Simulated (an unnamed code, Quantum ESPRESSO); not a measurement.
# Complex bands of BeSe, zinc blende type, lattice constant set to 5.254 Å, part 2 of 3

Wanted: the complex band structure of BeSe, zinc blende type, lattice constant set to 5.254 Å, as for a tunnel barrier.

Quantum ESPRESSO 7.5; plane-wave DFT, LDA, GBRV ultrasoft pseudopotentials; cross-check by the unnamed code with PAW datasets.

So far. Step 2 (Ground state): The run needed 8 iterations to bring the estimated error under 1e-09 Ry.

The structure was built from a prototype and need not be the compound's stable phase.

## Step 3: Complex band structure

Level of this step: complex band structure by pwcond; plane-wave DFT, LDA, GBRV ultrasoft pseudopotentials (Quantum ESPRESSO).

ikind = 0 solves one period of the crystal for all kz, real and complex, at each energy and k across. ewind and epsproj trim the two-dimensional plane-wave basis; nz1 sets the subslabs.

Contents of cbs.in:

```
&inputcond
  outdir = './out'
  prefixl = 'scf'
  band_file = 'cbs'
  ikind = 0
  ewind = 4.0
  epsproj = 1e-05
  nz1 = 7
  energy0 = 4.93
  denergy = -0.17
/
4
  0.00000000 0.00000000 1.00000000
  0.50000000 0.00000000 1.00000000
  0.50000000 0.50000000 1.00000000
  0.25000000 0.00000000 1.00000000
42
```

Launch:

```sh
$ OMP_NUM_THREADS=1 mpirun -n 2 pwcond.x -in cbs.in > cbs.out
```

Output:

```text
[banner, memory and clock lines left out]
Program PWCOND v.7.5 starts

          URL

     ./out/scf.save/

     IMPORTANT: XC functional enforced from input :
     Exchange-correlation= PZ
                           (   1   1   0   0   0   0   0)
     Any further DFT definition will be discarded
     Please, verify this is what you really want

     Reading collected, re-writing distributed wavefunctions

===== INPUT FILE containing the left lead =====

     GEOMETRY:

     lattice parameter (alat)  =       7.0206  a.u.
     the volume                =     489.3694 (a.u.)^3
     the cross section         =      49.2888 (a.u.)^2
     l of the unit cell        =       1.4142 (alat)
     number of atoms/cell      =            4
     number of atomic types    =            2

     crystal axes: (cart. coord. in units of alat)
               a(1) = (  1.0000  0.0000  0.0000 )
               a(2) = (  0.0000  1.0000  0.0000 )
               a(3) = (  0.0000  0.0000  1.4142 )

   Cartesian axes

     site n.     atom                  positions (alat units)
          1        Be     tau(  1)=(  0.0000  0.0000  1.4142  )
          2        Se     tau(  2)=(  0.5000  0.0000  0.3536  )
          3        Be     tau(  3)=(  0.5000  0.5000  0.7071  )
          4        Se     tau(  4)=(  0.0000  0.5000  1.0607  )

     nr1s                      =           30
     nr2s                      =           30
     nr3s                      =           40
     nr1sx                     =           30
     nr2sx                     =           30
     nr3sx                     =           40
     nr1                       =           32
     nr2                       =           32
     nr3                       =           45
     nr1x                      =           32
     nr2x                      =           32
     nr3x                      =           45

 _______________________________
  Radii of nonlocal spheres:

     type       ibeta     ang. mom.          radius (alat units)
       Be         1         0                    0.2302
       Be         2         0                    0.2302
       Be         3         0                    0.2302
       Be         4         1                    0.2302
       Be         5         1                    0.2302
       Be         6         2                    0.2302
       Se         1         0                    0.2575
       Se         2         0                    0.2575
       Se         3         1                    0.2575
       Se         4         1                    0.2575
       Se         5         2                    0.2575
       Se         6         2                    0.2575
----- General information -----

----- Complex band structure calculation -----

     nrx                       =           30
     nry                       =           30
     nz1                       =            7

     energy0               =         4.9E+00
     denergy               =        -1.7E-01
     nenergy               =         42
     ecut2d                =         4.0E+01
     ewind                 =         4.0E+00
     epsproj               =         1.0E-05

     number of k_|| points=    4
                       cryst. coord.
        k(    1) = (   0.0000000   0.0000000), wk =   0.2500000
        k(    2) = (   0.5000000   0.0000000), wk =   0.2500000
        k(    3) = (   0.5000000   0.5000000), wk =   0.2500000
        k(    4) = (   0.2500000   0.0000000), wk =   0.2500000
----- Information about left lead -----

     nocros                   =           14
     noins                    =           50
     norb                     =           78
     norbf                    =           78
     nrz                      =           40

      iorb      type   ibeta   ang. mom.   m       position (alat)
        1        1       1        0        1   taunew(   1)=(  0.0000  0.0000  0.0000)
        2        1       2        0        1   taunew(   2)=(  0.0000  0.0000  0.0000)
        3        1       3        0        1   taunew(   3)=(  0.0000  0.0000  0.0000)
        4        1       4        1        1   taunew(   4)=(  0.0000  0.0000  0.0000)
        5        1       4        1        2   taunew(   5)=(  0.0000  0.0000  0.0000)
        6        1       4        1        3   taunew(   6)=(  0.0000  0.0000  0.0000)
        7        1       5        1        1   taunew(   7)=(  0.0000  0.0000  0.0000)
        8        1       5        1        2   taunew(   8)=(  0.0000  0.0000  0.0000)
        9        1       5        1        3   taunew(   9)=(  0.0000  0.0000  0.0000)
       10        1       6        2        1   taunew(  10)=(  0.0000  0.0000  0.0000)
       11        1       6        2        2   taunew(  11)=(  0.0000  0.0000  0.0000)
       12        1       6        2        3   taunew(  12)=(  0.0000  0.0000  0.0000)
       13        1       6        2        4   taunew(  13)=(  0.0000  0.0000  0.0000)
       14        1       6        2        5   taunew(  14)=(  0.0000  0.0000  0.0000)
       15        2       1        0        1   taunew(  15)=(  0.5000  0.0000  0.3536)
       16        2       2        0        1   taunew(  16)=(  0.5000  0.0000  0.3536)
       17        2       3        1        1   taunew(  17)=(  0.5000  0.0000  0.3536)
       18        2       3        1        2   taunew(  18)=(  0.5000  0.0000  0.3536)
       19        2       3        1        3   taunew(  19)=(  0.5000  0.0000  0.3536)
       20        2       4        1        1   taunew(  20)=(  0.5000  0.0000  0.3536)
       21        2       4        1        2   taunew(  21)=(  0.5000  0.0000  0.3536)
       22        2       4        1        3   taunew(  22)=(  0.5000  0.0000  0.3536)
       23        2       5        2        1   taunew(  23)=(  0.5000  0.0000  0.3536)
       24        2       5        2        2   taunew(  24)=(  0.5000  0.0000  0.3536)
       25        2       5        2        3   taunew(  25)=(  0.5000  0.0000  0.3536)
       26        2       5        2        4   taunew(  26)=(  0.5000  0.0000  0.3536)
       27        2       5        2        5   taunew(  27)=(  0.5000  0.0000  0.3536)
       28        2       6        2        1   taunew(  28)=(  0.5000  0.0000  0.3536)
       29        2       6        2        2   taunew(  29)=(  0.5000  0.0000  0.3536)
       30        2       6        2        3   taunew(  30)=(  0.5000  0.0000  0.3536)
       31        2       6        2        4   taunew(  31)=(  0.5000  0.0000  0.3536)
       32        2       6        2        5   taunew(  32)=(  0.5000  0.0000  0.3536)
       33        1       1        0        1   taunew(  33)=(  0.5000  0.5000  0.7071)
[...]
58        2       5        2        4   taunew(  58)=(  0.0000  0.5000  1.0607)
       59        2       5        2        5   taunew(  59)=(  0.0000  0.5000  1.0607)
       60        2       6        2        1   taunew(  60)=(  0.0000  0.5000  1.0607)
       61        2       6        2        2   taunew(  61)=(  0.0000  0.5000  1.0607)
       62        2       6        2        3   taunew(  62)=(  0.0000  0.5000  1.0607)
       63        2       6        2        4   taunew(  63)=(  0.0000  0.5000  1.0607)
       64        2       6        2        5   taunew(  64)=(  0.0000  0.5000  1.0607)
       65        1       1        0        1   taunew(  65)=(  0.0000  0.0000  1.4142)
       66        1       2        0        1   taunew(  66)=(  0.0000  0.0000  1.4142)
       67        1       3        0        1   taunew(  67)=(  0.0000  0.0000  1.4142)
       68        1       4        1        1   taunew(  68)=(  0.0000  0.0000  1.4142)
       69        1       4        1        2   taunew(  69)=(  0.0000  0.0000  1.4142)
       70        1       4        1        3   taunew(  70)=(  0.0000  0.0000  1.4142)
       71        1       5        1        1   taunew(  71)=(  0.0000  0.0000  1.4142)
       72        1       5        1        2   taunew(  72)=(  0.0000  0.0000  1.4142)
       73        1       5        1        3   taunew(  73)=(  0.0000  0.0000  1.4142)
       74        1       6        2        1   taunew(  74)=(  0.0000  0.0000  1.4142)
       75        1       6        2        2   taunew(  75)=(  0.0000  0.0000  1.4142)
       76        1       6        2        3   taunew(  76)=(  0.0000  0.0000  1.4142)
       77        1       6        2        4   taunew(  77)=(  0.0000  0.0000  1.4142)
       78        1       6        2        5   taunew(  78)=(  0.0000  0.0000  1.4142)
    k slab    z(k)  z(k+1)     crossing(iorb=1,norb)
    1   0.0000 0.0354 0.0354   111111111111110000000000000000000000000000000000000000000000000000000000000000
    2   0.0354 0.0707 0.0354   111111111111110000000000000000000000000000000000000000000000000000000000000000
    3   0.0707 0.1061 0.0354   111111111111111111111111111111110000000000000000000000000000000000000000000000
    4   0.1061 0.1414 0.0354   111111111111111111111111111111110000000000000000000000000000000000000000000000
    5   0.1414 0.1768 0.0354   111111111111111111111111111111110000000000000000000000000000000000000000000000
    6   0.1768 0.2121 0.0354   111111111111111111111111111111110000000000000000000000000000000000000000000000
    7   0.2121 0.2475 0.0354   111111111111111111111111111111110000000000000000000000000000000000000000000000
    8   0.2475 0.2828 0.0354   000000000000001111111111111111110000000000000000000000000000000000000000000000
    9   0.2828 0.3182 0.0354   000000000000001111111111111111110000000000000000000000000000000000000000000000
   10   0.3182 0.3536 0.0354   000000000000001111111111111111110000000000000000000000000000000000000000000000
   11   0.3536 0.3889 0.0354   000000000000001111111111111111110000000000000000000000000000000000000000000000
   12   0.3889 0.4243 0.0354   000000000000001111111111111111110000000000000000000000000000000000000000000000
   13   0.4243 0.4596 0.0354   000000000000001111111111111111110000000000000000000000000000000000000000000000
   14   0.4596 0.4950 0.0354   000000000000001111111111111111111111111111111100000000000000000000000000000000
   15   0.4950 0.5303 0.0354   000000000000001111111111111111111111111111111100000000000000000000000000000000
   16   0.5303 0.5657 0.0354   000000000000001111111111111111111111111111111100000000000000000000000000000000
   17   0.5657 0.6010 0.0354   000000000000001111111111111111111111111111111100000000000000000000000000000000
   18   0.6010 0.6364 0.0354   000000000000001111111111111111111111111111111100000000000000000000000000000000
   19   0.6364 0.6718 0.0354   000000000000000000000000000000001111111111111100000000000000000000000000000000
   20   0.6718 0.7071 0.0354   000000000000000000000000000000001111111111111100000000000000000000000000000000
   21   0.7071 0.7425 0.0354   000000000000000000000000000000001111111111111100000000000000000000000000000000
   22   0.7425 0.7778 0.0354   000000000000000000000000000000001111111111111100000000000000000000000000000000
   23   0.7778 0.8132 0.0354   000000000000000000000000000000001111111111111111111111111111111100000000000000
   24   0.8132 0.8485 0.0354   000000000000000000000000000000001111111111111111111111111111111100000000000000
   25   0.8485 0.8839 0.0354   000000000000000000000000000000001111111111111111111111111111111100000000000000
   26   0.8839 0.9192 0.0354   000000000000000000000000000000001111111111111111111111111111111100000000000000
   27   0.9192 0.9546 0.0354   000000000000000000000000000000001111111111111111111111111111111100000000000000
   28   0.9546 0.9899 0.0354   000000000000000000000000000000000000000000000011111111111111111100000000000000
   29   0.9899 1.0253 0.0354   000000000000000000000000000000000000000000000011111111111111111100000000000000
   30   1.0253 1.0607 0.0354   000000000000000000000000000000000000000000000011111111111111111100000000000000
   31   1.0607 1.0960 0.0354   000000000000000000000000000000000000000000000011111111111111111100000000000000
   32   1.0960 1.1314 0.0354   000000000000000000000000000000000000000000000011111111111111111100000000000000
   33   1.1314 1.1667 0.0354   000000000000000000000000000000000000000000000011111111111111111100000000000000
   34   1.1667 1.2021 0.0354   000000000000000000000000000000000000000000000011111111111111111111111111111111
   35   1.2021 1.2374 0.0354   000000000000000000000000000000000000000000000011111111111111111111111111111111
   36   1.2374 1.2728 0.0354   000000000000000000000000000000000000000000000011111111111111111111111111111111
   37   1.2728 1.3081 0.0354   000000000000000000000000000000000000000000000011111111111111111111111111111111
   38   1.3081 1.3435 0.0354   000000000000000000000000000000000000000000000011111111111111111111111111111111
   39   1.3435 1.3789 0.0354   000000000000000000000000000000000000000000000000000000000000000011111111111111
   40   1.3789 1.4142 0.0354   000000000000000000000000000000000000000000000000000000000000000011111111111111
 ngper, shell number =          149          24
 ngper, n2d =          149         114
---  E-Ef =    4.9300000  k =    0.0000000   0.0000000
---  ie =          1  ik =          1
 Nchannels of the left tip =            3
 Right moving states:
   k1(2pi/a)   k2(2pi/a)   E-Ef (eV)
  -0.0858993   0.0000000   4.9300000
   0.1488002  -0.0000000   4.9300000
   0.3569258   0.0000000   4.9300000
 Left moving states:
   k1(2pi/a)   k2(2pi/a)   E-Ef (eV)
   0.0858915   0.0000000   4.9300000
  -0.1487913  -0.0000000   4.9300000
  -0.3569290  -0.0000000   4.9300000

---  E-Ef =    4.7600000  k =    0.0000000   0.0000000
---  ie =          2  ik =          1
 Nchannels of the left tip =            1
 Right moving states:
   k1(2pi/a)   k2(2pi/a)   E-Ef (eV)
   0.3147485   0.0000000   4.7600000
 Left moving states:
   k1(2pi/a)   k2(2pi/a)   E-Ef (eV)
  -0.3147519  -0.0000000   4.7600000
[... further energies and points left out ...]
---  E-Ef =   -1.8700000  k =    0.2500000   0.0000000
---  ie =         41  ik =          4
 Nchannels of the left tip =            2
 Right moving states:
   k1(2pi/a)   k2(2pi/a)   E-Ef (eV)
   0.2270417  -0.0000000  -1.8700000
   0.3998112  -0.0000000  -1.8700000
 Left moving states:
   k1(2pi/a)   k2(2pi/a)   E-Ef (eV)
  -0.2270415  -0.0000000  -1.8700000
  -0.3998068  -0.0000000  -1.8700000

---  E-Ef =   -2.0400000  k =    0.2500000   0.0000000
---  ie =         42  ik =          4
 Nchannels of the left tip =            2
 Right moving states:
   k1(2pi/a)   k2(2pi/a)   E-Ef (eV)
   0.0330773  -0.0000000  -2.0400000
   0.3714000  -0.0000000  -2.0400000
 Left moving states:
   k1(2pi/a)   k2(2pi/a)   E-Ef (eV)
  -0.0330772  -0.0000000  -2.0400000
  -0.3713954  -0.0000000  -2.0400000

Note: The following floating-point exceptions are signalling: IEEE_UNDERFLOW_FLAG IEEE_DENORMAL
Note: The following floating-point exceptions are signalling: IEEE_UNDERFLOW_FLAG IEEE_DENORMAL
```

Read from the output:

* peak of the smallest κ at the zone centre: 0.226 Å⁻¹
* energy of the peak at the zone centre: 1.87 eV
* peak of the smallest κ at (1/2, 0): 0.316 Å⁻¹
* peak of the smallest κ at (1/4, 0): 0.312 Å⁻¹

K across = (0, 0) in the cell's reciprocal vectors; values within 0.0025 1/Å of each other count once, columns are sorted by size at each energy, a dash where no further value was kept. The Im kz of the slowest decaying states by energy, zero at the highest filled level of the SCF mesh:

```csv
energy (eV),decay 1 (Å⁻¹),decay 2 (Å⁻¹),decay 3 (Å⁻¹)
-2.040,0.879,1.66,1.79
-1.530,0.831,1.56,1.76
-1.020,0.782,1.48,1.72
-0.510,0.73,1.39,1.69
0.000,0.01,0.674,-
0.510,0.159,0.238,0.612
1.020,0.204,0.307,0.541
1.530,0.223,0.342,0.455
2.040,0.224,0.339,0.356
2.550,0.094,0.209,0.354
3.060,0.173,0.338,0.591
3.570,0.09,0.308,0.415
4.080,0.158,0.258,1.33
4.420,0.08,0.207,1.30
```

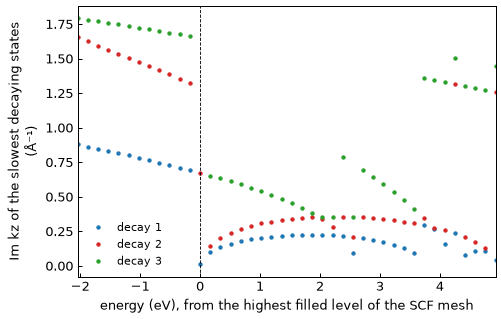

Im kz of the slowest decaying states, plotted against energy.

K across = (0, 0) in the cell's reciprocal vectors. The Re kz of states that move upwards by energy, zero at the highest filled level of the SCF mesh:

```csv
energy (eV),channel 1 (Å⁻¹),channel 2 (Å⁻¹),channel 3 (Å⁻¹)
-2.04,-0.459,0.387,0.387
-1.70,-0.401,0.529,0.529
-1.19,-0.496,-0.496,-0.313
-0.85,-0.391,-0.391,-0.252
-0.34,-0.225,-0.225,-0.148
0.00,-,-,-
0.34,-,-,-
0.85,-,-,-
1.19,-,-,-
1.70,-,-,-
2.04,-,-,-
2.55,-,-,-
2.89,0.274,-,-
3.23,0.420,-,-
3.74,-0.580,0.0378,-
4.08,-0.438,0.165,-
4.59,0.318,-,-
4.93,-0.103,0.178,0.427
```

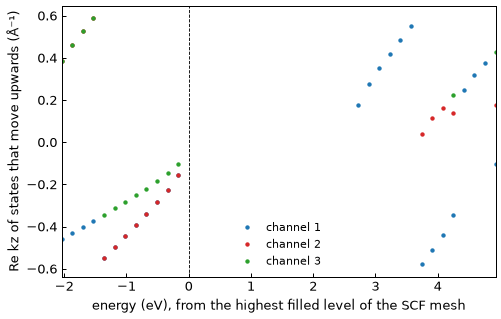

Re kz of states that move upwards, plotted against energy.

K across = (1/2, 0) in the cell's reciprocal vectors; values within 0.0025 1/Å of each other count once, columns are sorted by size at each energy, a dash where no further value was kept. The Im kz of the slowest decaying states by energy, zero at the highest filled level of the SCF mesh:

```csv
energy (eV),decay 1 (Å⁻¹),decay 2 (Å⁻¹),decay 3 (Å⁻¹)
-2.04,0.858,1.42,2.27
-1.53,0.685,1.36,2.25
-1.02,1.31,2.23,2.29
-0.51,0.189,0.603,1.25
0.00,0.253,0.69,1.20
0.17,0.268,0.704,1.18
0.68,0.298,0.725,1.11
1.19,0.313,0.725,1.05
1.70,0.315,0.712,0.982
2.21,0.305,0.69,0.91
2.72,0.281,0.658,0.833
3.40,0.216,0.603,0.718
3.91,0.101,0.551,0.615
4.42,0.481,0.486,1.82
4.93,0.154,0.402,1.77
```

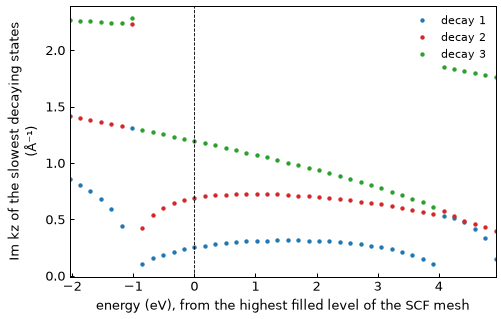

Im kz of the slowest decaying states against energy.

K across = (1/2, 1/2) in the cell's reciprocal vectors; values within 0.0025 1/Å of each other count once, columns are sorted by size at each energy, a dash where no further value was kept. The Im kz of the slowest decaying states by energy, zero at the highest filled level of the SCF mesh:

```csv
energy (eV),decay 1 (Å⁻¹),decay 2 (Å⁻¹),decay 3 (Å⁻¹)
-2.04,0.243,0.249,2.08
-1.70,0.304,0.31,2.06
-1.19,0.344,0.369,2.03
-0.85,0.355,0.394,2.01
-0.34,0.358,0.416,1.98
0.00,0.352,0.423,1.96
0.34,0.34,0.425,1.93
0.85,0.314,0.42,1.9
1.19,0.29,0.412,1.88
1.70,0.239,0.392,1.84
2.04,0.192,0.374,1.82
2.55,0.052,0.338,1.78
2.89,0.307,1.76,1.88
3.23,0.268,1.74,1.85
3.74,0.187,1.70,1.81
4.08,0.089,1.67,1.79
4.59,1.63,1.75,1.90
4.93,1.60,1.72,1.87
```

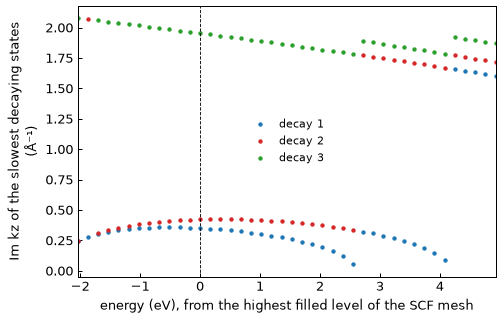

Im kz of the slowest decaying states, plotted against energy.

K across = (1/4, 0) in the cell's reciprocal vectors; values within 0.0025 1/Å of each other count once, columns are sorted by size at each energy, a dash where no further value was kept. Im kz of the slowest decaying states against energy, zero at the highest filled level of the SCF mesh:

```csv
energy (eV),decay 1 (Å⁻¹),decay 2 (Å⁻¹),decay 3 (Å⁻¹)
-2.04,0.088,1.15,1.46
-1.53,0.116,1.09,1.42
-1.02,1.03,1.37,1.60
-0.51,0.074,0.974,1.32
0.00,0.21,0.22,0.912
0.17,0.233,0.284,0.891
0.68,0.279,0.399,0.824
1.19,0.303,0.464,0.754
1.70,0.312,0.504,0.676
2.21,0.307,0.528,0.589
2.72,0.288,0.483,0.537
3.40,0.234,0.27,0.529
3.91,0.148,0.5,0.784
4.42,0.44,0.724,0.913
4.93,0.107,0.146,0.327
```

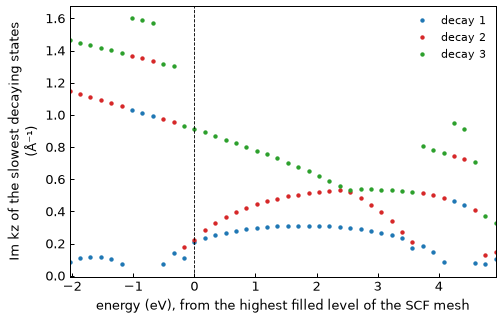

Im kz of the slowest decaying states, plotted against energy.

(Part 2 of 3 ends here.)

[Logs are printed without paths, hosts, clocks, repeated set-up lines and the standing remarks that a program may print on its own settings, such as how far it seeks lower states.]

[Hosts, paths, dates, database ids (printed as entryN), source tags and the programs' standing remarks are cut or masked in the printed files.]

[Maps of the electrostatic potential energy from the unnamed code leave out the sawtooth potential of an applied field or a dipole correction, so their vacuum need not be flat; planar profiles and work functions include it.]
